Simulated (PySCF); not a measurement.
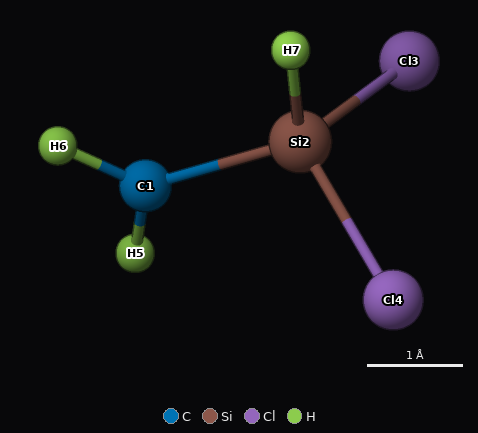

**Figure 1.** The structure (ball-and-stick view, seen at a tilt; atoms are numbered from 1 in the order of the input). Bond lengths as drawn: Cl–Si 2.05 Å, C–H 1.08 to 1.09 Å, C–Si 1.82 Å and H–Si 1.48 Å.

## CH₃Cl₂Si (charge +1): single-point calculation

- system: CH₃Cl₂Si, charge +1
- method: B2PLYP/6-31G*, RKS (PySCF 2.14.0)

The geometry is that of the parent species in another charge or spin state. The geometry comes from this level: PBE0-D4/def2-TZVP.

Input (input.py):
```python
from pyscf import gto, dft, mp

molecule = gto.M(
    atom='''
C     -1.309013     1.686770     0.373221
Si     0.881179    -0.943918    -0.007370
Cl     3.011845    -0.444842    -3.201763
Cl    -1.084703    -4.256608    -0.395331
H     -2.735757     2.130099    -1.030846
H     -1.263849     2.911312     2.017283
H      2.616326    -1.211314     2.158067
''',
    unit='bohr',
    basis='6-31g*',
    charge=1,
    verbose=3,
    max_memory=1860,
)

mf = dft.RKS(molecule, xc='0.53*HF + 0.47*B88, 0.73*LYP')
mf.conv_tol = 1e-10
mf.grids.level = 5
mf.kernel()
if not mf.converged:
    mf = mf.newton().run(mf.mo_coeff, mf.mo_occ)

pt = mp.MP2(mf, frozen=16).run()
etot = mf.e_tot + 0.27 * pt.e_corr
print('PT2 part  %.8f' % (0.27 * pt.e_corr))
print(f'total energy: {etot:.8f} hartree')
```

Hardware: 1 thread of Intel Xeon @ 2.70GHz, 189 GiB of memory available, shared host.

Run as:
```bash
OMP_NUM_THREADS=1 python input.py
```

The program's output:
```
converged SCF energy = -1248.80252934975
E(RMP2) = -1249.33631247044  E_corr = -0.533783120693521
E(SCS-RMP2) = -1249.32992462865  E_corr = -0.527395278897255
PT2 part  -0.14412144
total energy: -1248.94665079 hartree
```

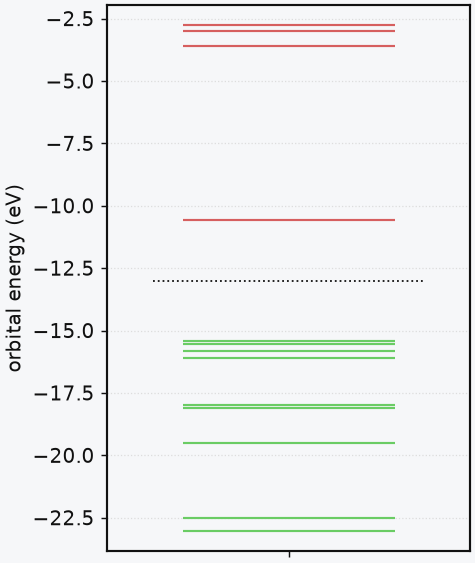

**Figure 2.** Orbital energies near the frontier; the dotted line parts filled from empty levels, and levels within 0.02 eV of each other stand side by side. Highest filled −15.43 eV, lowest empty −10.56 eV, 4.87 eV apart.

Key numbers:

| quantity | value |
| --- | --- |
| outcome | converged |
| total energy | −1248.946651 hartree |
| SCF energy | −1248.802529 hartree |
| basis functions | 74 |
| HOMO | −15.43 eV |
| LUMO | −10.56 eV |
| wall time | 20 s |
| peak memory | 0.39 GiB |

Notes:

Also noted for this run: dipole of an ion depends on the origin.
